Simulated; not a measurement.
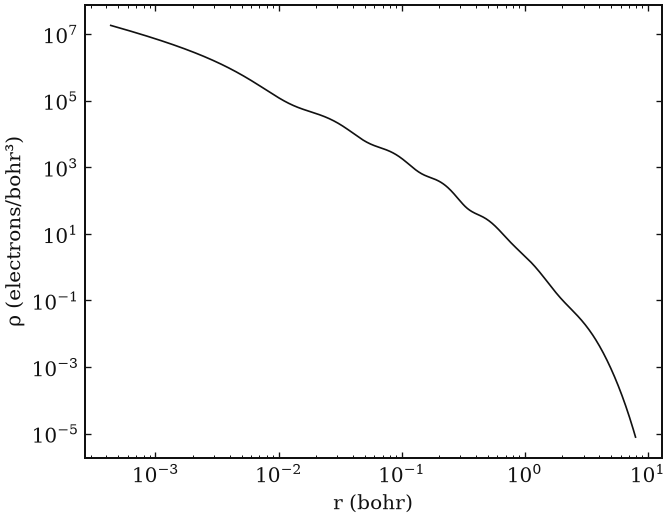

The neutral livermorium atom; electrons: [Rn] 5f14 6d10 7p6. Method: scalar-relativistic Kohn-Sham, PBE, spin-unpolarised, spherical densities, point nucleus; computed with the in-house radial solver.

The plot shows the electron density ρ(r) on a logarithmic scale.

Q: Read the plot.

Answer: The density falls from 1.8×10⁷ electrons/bohr³ at the inner end (r = 0.00043 bohr) to 0.001 at r = 4.95 bohr, a common measure of the size of an atom or ion. The highest occupied orbital, 7p (⟨r⟩ = 2.86 bohr, −6.66 eV), is also the most diffuse and sets the fall-off far out: over the last part drawn ln ρ falls by 1.6 per bohr, against 2√(−2ε) = 1.4 for the pure exponential. The steps in the slope mark the shells; the radial density has its minima at 0.011, 0.052, 0.15 and 0.38 bohr.

The run behind this took 0.28 s on one thread (processor not recorded).
